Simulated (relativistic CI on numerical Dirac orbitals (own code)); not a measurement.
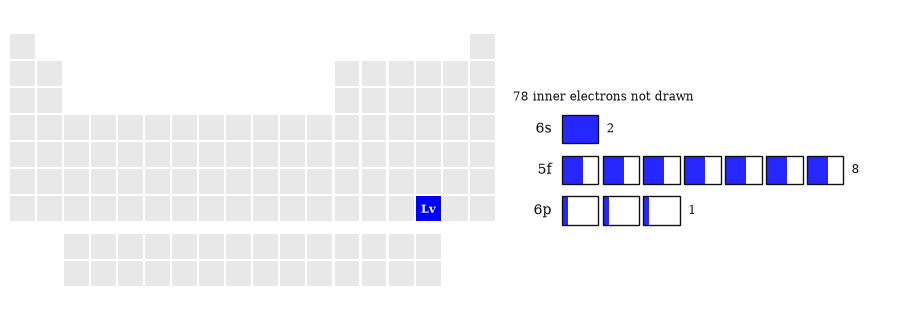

Figure 1. Left, the place of livermorium in the periodic table; right, the outer shells of the leading configuration of the lowest level: a box for each of the 2l + 1 orbitals, shaded by the share of the shell that is filled, with the electron count at the right.

Relativistic CI calculation, with input and output: Lv²⁷⁺

System: Lv²⁷⁺.
Method: Dirac-Coulomb-Breit CI, KLI orbitals optimised for each configuration, model QED (radiative potential, 1s self-energy scaled to tabulated hydrogen-like ionisation energies) (relativistic CI on numerical Dirac orbitals, in-house).

### Input
```
atom Lv  Z=116  charge=27  electrons=89
nucleus A=293  rms_radius_fm=6.1226
hamiltonian dirac-coulomb  breit=on  qed=on  c_scale=1
orbitals kli  potential=per-configuration
slater_scale 1
correlation none
mixing on
configurations
  [Xe] 4f14 5d10 5f8 6s2 6p
end
```

Hardware: 1 CPU thread, shared host.

The program writes its results to a structured record and prints no log; tables and figures of this report are taken from that record.

### The lowest 45 levels

```tsv
Configuration	Level	E (eV)	LS purity (%)	Landé g	Lifetime (s; – stable or not computed)
5f⁸ 6p	[(5f₇/₂)² 6p₁/₂] J = 11/2	0	22	1.299	–
5f⁸ 6p	[(5f₇/₂)² 6p₁/₂] J = 7/2	1.019	19	1.315	2.4×10⁴
5f⁸ 6p	[(5f₇/₂)² 6p₁/₂] J = 13/2	1.164	24	1.207	2.5×10⁻¹
5f⁸ 6p	[(5f₇/₂)² 6p₁/₂] J = 9/2	1.816	20	1.186	6.9×10⁻¹
5f⁸ 6p	[(5f₇/₂)² 6p₁/₂] J = 3/2	3.699	19	1.390	6.9×10¹
5f⁸ 6p	[(5f₇/₂)² 6p₁/₂] J = 5/2	4.156	17	1.156	2.4×10⁻¹
5f⁸ 6p	[(5f₅/₂)⁵ (5f₇/₂)³ 6p₁/₂] J = 9/2	6.558	16	1.413	2.0×10⁻⁴
5f⁸ 6p	[(5f₇/₂)² 6p₁/₂] J = 1/2	7.201	30	0.258	1.4×10⁻²
5f⁸ 6p	[(5f₅/₂)⁵ (5f₇/₂)³ 6p₁/₂] J = 11/2	7.201	13	1.205	1.6×10⁻⁴
5f⁸ 6p	[(5f₅/₂)⁵ (5f₇/₂)³ 6p₁/₂] J = 5/2	7.969	23	1.440	1.4×10⁻⁴
5f⁸ 6p	[(5f₅/₂)⁵ (5f₇/₂)³ 6p₁/₂] J = 7/2	8.426	16	1.170	1.6×10⁻⁴
5f⁸ 6p	[(5f₅/₂)⁵ (5f₇/₂)³ 6p₁/₂] J = 13/2	8.609	19	1.104	1.4×10⁻⁴
5f⁸ 6p	[(5f₅/₂)⁵ (5f₇/₂)³ 6p₁/₂] J = 11/2	9.378	17	1.240	7.6×10⁻⁵
5f⁸ 6p	[(5f₅/₂)⁵ (5f₇/₂)³ 6p₁/₂] J = 3/2	9.987	28	1.022	1.7×10⁻⁴
5f⁸ 6p	[(5f₅/₂)⁵ (5f₇/₂)³ 6p₁/₂] J = 1/2	10.01	28	1.856	1.4×10⁻⁴
5f⁸ 6p	[(5f₅/₂)⁵ (5f₇/₂)³ 6p₁/₂] J = 9/2	10.13	18	1.050	1.5×10⁻⁴
5f⁸ 6p	[(5f₅/₂)⁵ (5f₇/₂)³ 6p₁/₂] J = 7/2	10.51	14	1.141	8.0×10⁻⁵
5f⁸ 6p	[(5f₅/₂)⁵ (5f₇/₂)³ 6p₁/₂] J = 15/2	10.74	18	1.087	5.5×10⁻⁴
5f⁸ 6p	[(5f₅/₂)⁵ (5f₇/₂)³ 6p₁/₂] J = 21/2	11.01	29	1.078	–
5f⁸ 6p	[(5f₅/₂)⁵ (5f₇/₂)³ 6p₁/₂] J = 19/2	11.01	28	1.110	1.0×10⁷
5f⁸ 6p	[(5f₅/₂)⁵ (5f₇/₂)³ 6p₁/₂] J = 13/2	11.31	19	1.147	1.2×10⁻⁴
5f⁸ 6p	[(5f₅/₂)⁵ (5f₇/₂)³ 6p₁/₂] J = 17/2	11.65	19	1.090	1.2×10⁻¹
5f⁸ 6p	[(5f₅/₂)⁵ (5f₇/₂)³ 6p₁/₂] J = 11/2	11.83	14	1.088	4.8×10⁻⁴
5f⁸ 6p	[(5f₅/₂)⁵ (5f₇/₂)³ 6p₁/₂] J = 9/2	12.07	14	1.165	8.4×10⁻⁵
5f⁸ 6p	[(5f₅/₂)⁵ (5f₇/₂)³ 6p₁/₂] J = 5/2	12.64	28	0.808	2.3×10⁻⁴
5f⁸ 6p	[(5f₅/₂)⁵ (5f₇/₂)³ 6p₁/₂] J = 13/2	12.68	17	1.056	3.8×10⁻³
5f⁸ 6p	[(5f₅/₂)⁵ (5f₇/₂)³ 6p₁/₂] J = 7/2	12.71	16	1.006	2.5×10⁻⁴
5f⁸ 6p	[(5f₅/₂)⁵ (5f₇/₂)³ 6p₁/₂] J = 15/2	12.72	23	1.101	8.7×10⁻⁴
5f⁸ 6p	[(5f₅/₂)⁵ (5f₇/₂)³ 6p₁/₂] J = 11/2	12.88	18	1.084	1.5×10⁻⁴
5f⁸ 6p	[(5f₅/₂)⁵ (5f₇/₂)³ 6p₁/₂] J = 9/2	13.21	18	1.152	1.5×10⁻⁴
5f⁸ 6p	[(5f₅/₂)⁵ (5f₇/₂)³ 6p₁/₂] J = 19/2	13.23	28	1.091	2.2×10⁻²
5f⁸ 6p	[(5f₅/₂)⁵ (5f₇/₂)³ 6p₁/₂] J = 17/2	13.34	26	1.105	2.8×10⁻²
5f⁸ 6p	[(5f₅/₂)⁵ (5f₇/₂)³ 6p₁/₂] J = 5/2	13.50	16	1.157	1.4×10⁻⁴
5f⁸ 6p	[(5f₅/₂)⁵ (5f₇/₂)³ 6p₁/₂] J = 3/2	13.58	19	1.686	6.1×10⁻⁴
5f⁸ 6p	[(5f₅/₂)⁵ (5f₇/₂)³ 6p₁/₂] J = 11/2	13.79	19	1.109	4.7×10⁻⁴
5f⁸ 6p	[(5f₅/₂)⁵ (5f₇/₂)³ 6p₁/₂] J = 7/2	13.85	16	1.248	2.7×10⁻⁴
5f⁸ 6p	[(5f₅/₂)⁵ (5f₇/₂)³ 6p₁/₂] J = 15/2	13.93	19	1.077	6.9×10⁻⁴
5f⁸ 6p	[(5f₅/₂)⁵ (5f₇/₂)³ 6p₁/₂] J = 5/2	14.09	14	1.146	3.7×10⁻⁴
5f⁸ 6p	[(5f₅/₂)⁵ (5f₇/₂)³ 6p₁/₂] J = 3/2	14.44	29	0.955	1.2×10⁻⁴
5f⁸ 6p	[(5f₅/₂)⁵ (5f₇/₂)³ 6p₁/₂] J = 13/2	14.47	20	1.095	4.3×10⁻³
5f⁸ 6p	[(5f₅/₂)⁴ (5f₇/₂)⁴ 6p₁/₂] J = 7/2	15.01	18	1.459	7.1×10⁻⁵
5f⁸ 6p	[(5f₅/₂)⁵ (5f₇/₂)³ 6p₁/₂] J = 9/2	15.05	22	0.959	4.4×10⁻⁴
5f⁸ 6p	J = 5/2 (odd, mixed)	15.22	16	1.066	1.5×10⁻⁴
5f⁸ 6p	[(5f₅/₂)⁵ (5f₇/₂)³ 6p₁/₂] J = 3/2	15.37	22	1.013	1.3×10⁻⁴
5f⁸ 6p	[(5f₅/₂)⁵ (5f₇/₂)³ 6p₁/₂] J = 9/2	15.39	13	1.091	1.5×10⁻⁴
```

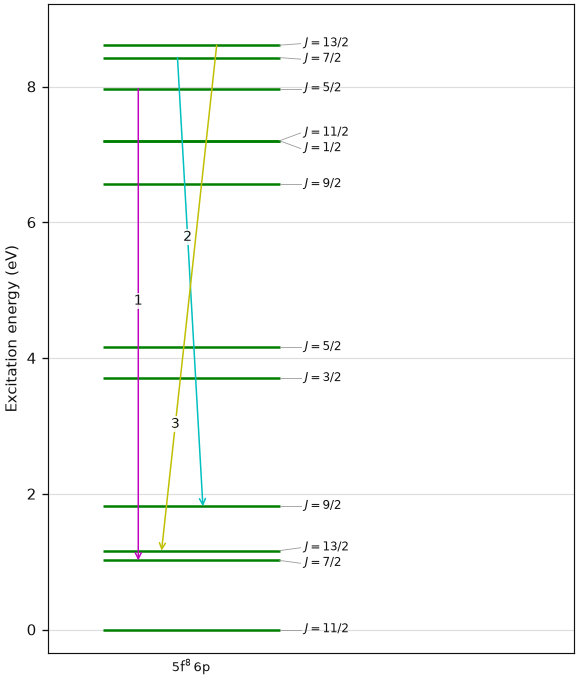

Figure 2. Levels of Lv XXVIII (Lv²⁷⁺) with 3 numbered transitions. Rates are at computed energies.

```csv
No.,Upper,Lower,Type,λ (vacuum),A (s⁻¹)
1,5f⁸ 6p [(5f₅/₂)⁵ (5f₇/₂)³ 6p₁/₂] J = 5/2,5f⁸ 6p [(5f₇/₂)² 6p₁/₂] J = 7/2,M1,178.4 nm,6400
2,5f⁸ 6p [(5f₅/₂)⁵ (5f₇/₂)³ 6p₁/₂] J = 7/2,5f⁸ 6p [(5f₇/₂)² 6p₁/₂] J = 9/2,M1,187.6 nm,4900
3,5f⁸ 6p [(5f₅/₂)⁵ (5f₇/₂)³ 6p₁/₂] J = 13/2,5f⁸ 6p [(5f₇/₂)² 6p₁/₂] J = 13/2,M1,166.5 nm,6900
```

Line 3 has the largest rate; it falls in the vacuum ultraviolet region.

### Key numbers

```
           quantity                                        value
            outcome                                    converged
       lowest level             5f⁸ 6p [(5f₇/₂)² 6p₁/₂] J = 11/2
first excited level  5f⁸ 6p [(5f₇/₂)² 6p₁/₂] J = 7/2, 8,218 cm⁻¹
    levels computed                                         1695
     SCF iterations                                           11
          wall time                                        1.1 s
```

### Remarks

Limits: only a limited list of configurations is included, so lower levels can be missing; first configuration taken from a lighter isoelectronic ion; not all moves of one electron into or out of the f shell are listed, so low levels are missing; one configuration only, which need not be the ion's lowest.
